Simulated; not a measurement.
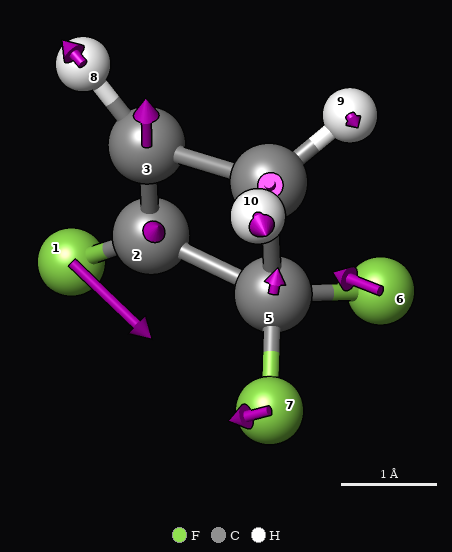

A relaxation of C₄H₃F₃ (coarse preliminary run). The starting structure is drawn; purple arrows show the displacements, magnified 10 times. The two geometries are superimposed by the best rigid fit.

A ball-and-stick model, seen from a free direction.

The start comes from a force field.

These are results of RKS PBE-D4/def2-SVP, not measurements.

The input:
```yaml
crystal:
  periodic: [false, false, false]
  atoms:
    - {symbol: F, position_ang: [-1.880000, -1.605000, 0.141800]}
    - {symbol: C, position_ang: [-0.834100, -0.786200, 0.095800]}
    - {symbol: C, position_ang: [0.410000, -0.981400, 0.468200]}
    - {symbol: C, position_ang: [0.967900, 0.403800, 0.057400]}
    - {symbol: C, position_ang: [-0.568000, 0.637100, -0.407900]}
    - {symbol: F, position_ang: [-1.192400, 1.678400, 0.254000]}
    - {symbol: F, position_ang: [-0.688300, 0.905900, -1.710200]}
    - {symbol: H, position_ang: [0.998400, -1.808000, 0.925100]}
    - {symbol: H, position_ang: [1.239900, 1.071300, 0.906900]}
    - {symbol: H, position_ang: [1.629700, 0.432800, -0.728200]}
basis:
  gaussian: {orbitals: def2-SVP}
hamiltonian: {xc: pbe, dispersion: d4}
relax: {f_tol: 0.03, max_steps: 200}
```

Q: Atoms of which element are displaced furthest, and by how much?

A: Fluorine: up to 0.12 Å, against 0.06 Å for carbon.

Q: What did the optimiser do to the structure, and how much energy did it gain?

A: The largest move after the best rigid fit is that of F1, 0.12 Å. Largest moves by element: F 0.12 Å, C 0.06 Å, H 0.05 Å. Among the contacts that change: C4–H10 1.028 → 1.109 Å, C4–C5 1.622 → 1.561 Å, C2–C3 1.313 → 1.349 Å, C5–F7 1.335 → 1.362 Å. Bond angles that change, for instance: C4–C3–H8 125.6° → 132.4°, F1–C2–C5 136.0° → 130.6°, F1–C2–C3 130.1° → 134.7°. Over 5 geometry steps the energy falls by 0.331 eV. The largest force component goes from 4.1 to 0.007 eV/Å.

Run time: a run of the calculation behind this (10 atoms in its input) needed 9.5 s of wall time on 4 threads of Arm Neoverse V1. The command was `dft run in.yaml --threads 4 --pin off --events-out ev --progress --plain --max-ram 10444MiB`. The host was shared, so the time is rough. The program was a development build.
